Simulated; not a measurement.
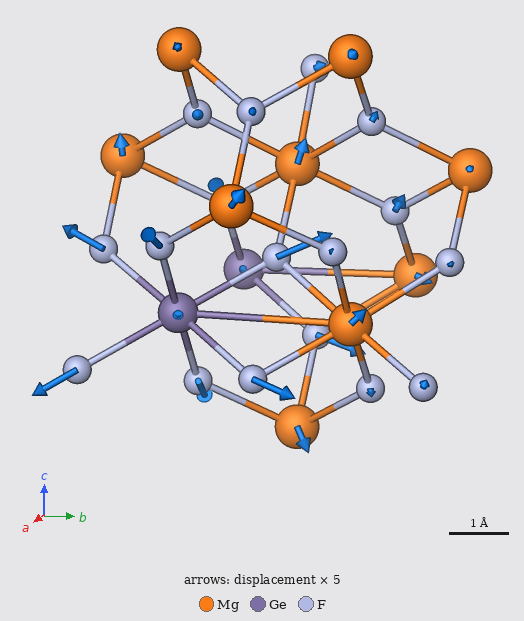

This is a relaxation of a defect cell of composition Mg22Ge2F48. The starting structure is drawn; blue arrows show the displacements, 5 times their true length.

Style: ball-and-stick. Shown: the atoms within 4.2 Å of the atom that moves most (axes of the cell of the calculation, reduced to other axes (origin shifted)), slightly off an axis. Lengths and directions refer to the drawn axes.

Theory: DFT, PBEsol, PAW, plane waves. Set-up: plane-wave cutoff 420 eV; k-point mesh 1 × 1 × 1; mesh shifted by (0.25, 0.25, 0.25); no spin polarisation; atoms relaxed in a fixed cell; force threshold 0.03 eV/Å; at most 80 steps.

> Atoms of which element are displaced furthest, and by how much?

Fluorine: up to 0.21 Å, against 0.12 Å for magnesium.

> Describe the change and its energy.

Over 4 geometry steps the energy falls by 3.062 eV per cell of the calculation. Largest force component: 2 eV/Å at the start, 0.0023 eV/Å at the end. An F atom moves most: 0.21 Å along [−1 2 1]. By element the largest moves are F 0.21 Å, Mg 0.12 Å, Ge 0.04 Å. The cell doesn't change. Near-neighbour distances that change, for instance: F–Ge 1.977 → 2.191 Å, F–Ge 1.955 → 2.145 Å, F–Ge 2.010 → 2.191 Å, F–Ge 1.993 → 2.146 Å. Bond angles that change, for instance: Mg–F–Mg 130.1° → 138.3°, Mg–F–Mg 131.3° → 138.3°, Mg–F–Mg 99.1° → 105.4°. Cost: 5.2 s on 1 × NVIDIA GB300 Max-Q with 8 threads of Arm Neoverse-V2, peak memory 2 GiB.
